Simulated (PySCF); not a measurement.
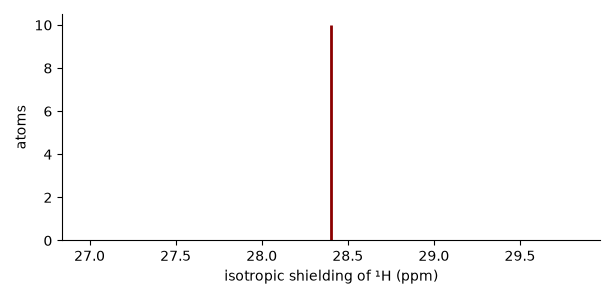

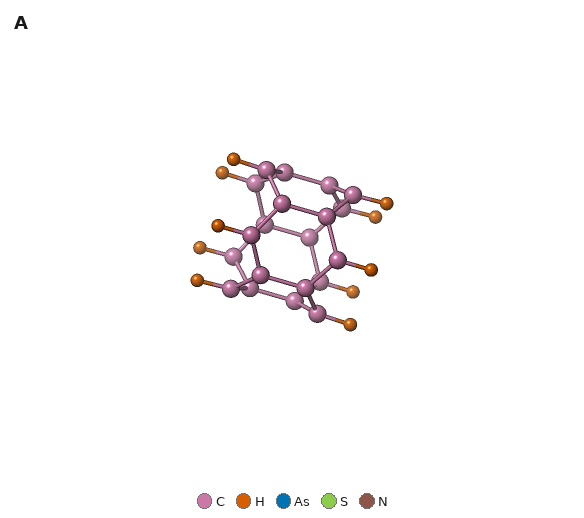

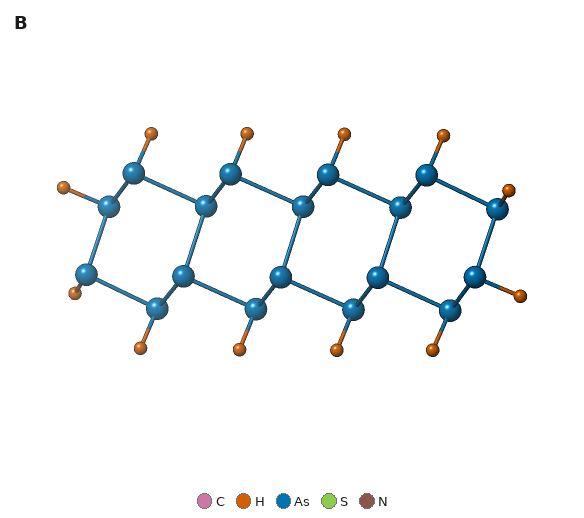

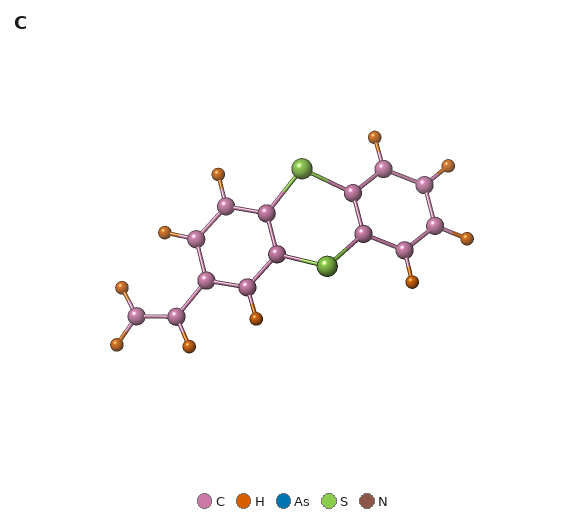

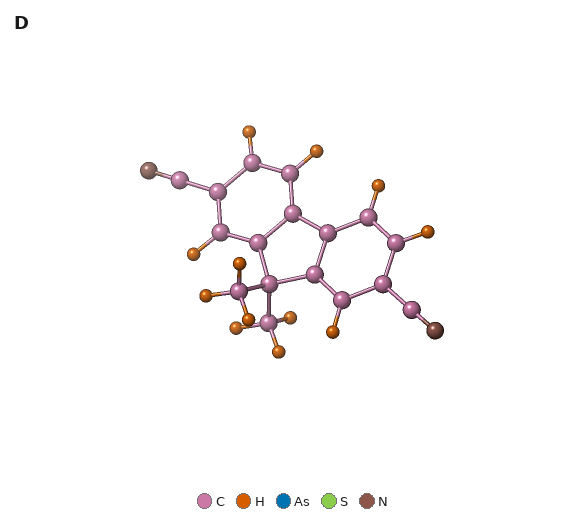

The sticks are computed shieldings of one of the molecules, for one fixed geometry (GFN2-xTB) with near-equal lines merged to their mean. Low shielding means a high chemical shift. Method: GIAO B97-D/pcSseg-1 NMR shielding, non-relativistic, gas phase (PySCF 2.14.0).

### Which molecule gives this pattern?

A, `c1c2cc3cc4cc5cc1c1cc2cc3cc4cc5c1`. Its 10 H atoms give lines at 28.40 (10 atoms) ppm.

The geometry is semi-empirical. Around As such bond lengths and angles can be off by a tenth of an ångström or more and by several degrees, and values that hang on the shape move with them.

Time and hardware: 4 timed runs behind this (B97-D/pcSseg-1 NMR shielding; inputs of 26 to 31 atoms) took 19 to 92 s of wall time each, on 1 to 8 threads of Arm Neoverse N1 or Arm Neoverse V1. The hosts were shared with other jobs.
